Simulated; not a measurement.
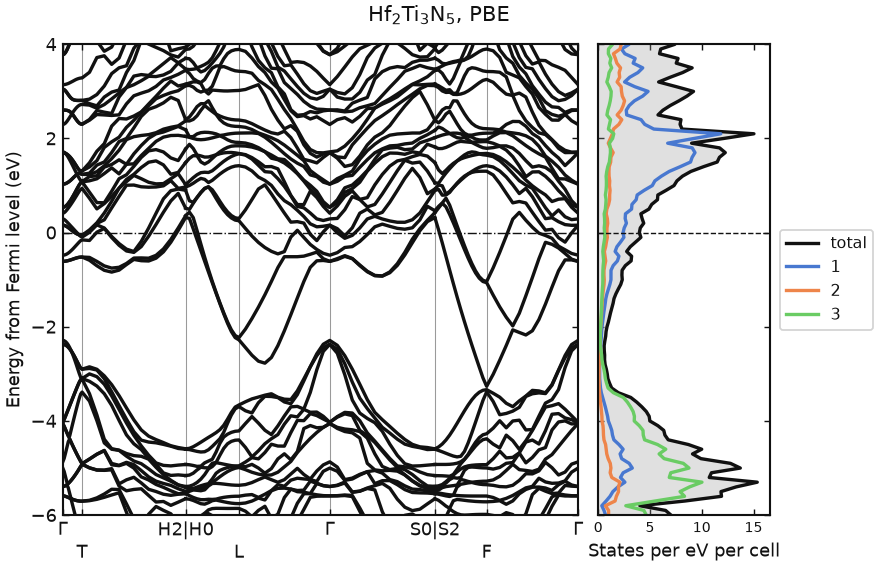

Band structure and density of states. Energies are counted from the Fermi level. The partial curves are projected on Löwdin-orthogonalised atomic shells.

Structure: Hf₂Ti₃N₅, space group R-3m (No. 166), 10 atoms in the cell.

Method: DFT PBE, scalar-relativistic, plane waves, PAW, no spin polarisation, 12×12×12 k mesh, 420 eV cutoff.

Assign each number in the legend. The candidates: Hf 5d, N 2p, Ti 3d.

Answer. 1 is Ti 3d; 2 is Hf 5d; 3 is N 2p.

Does this material conduct, going by its bands?

Answer. A metal: bands cross the Fermi level along this path.

The structure is an invented one, so it need not be a known or stable phase. The electron count is odd and the run has no spin polarisation, so a magnetic state may lie lower. Spin-orbit coupling is left out, which matters for Hf.

Run time: the PBE single point behind this (10 atoms in its input) took 95 s of wall time on 4 threads of Arm Neoverse V2, with a peak memory of 2 GiB. The host was shared, so the time is rough. The program was a development build.
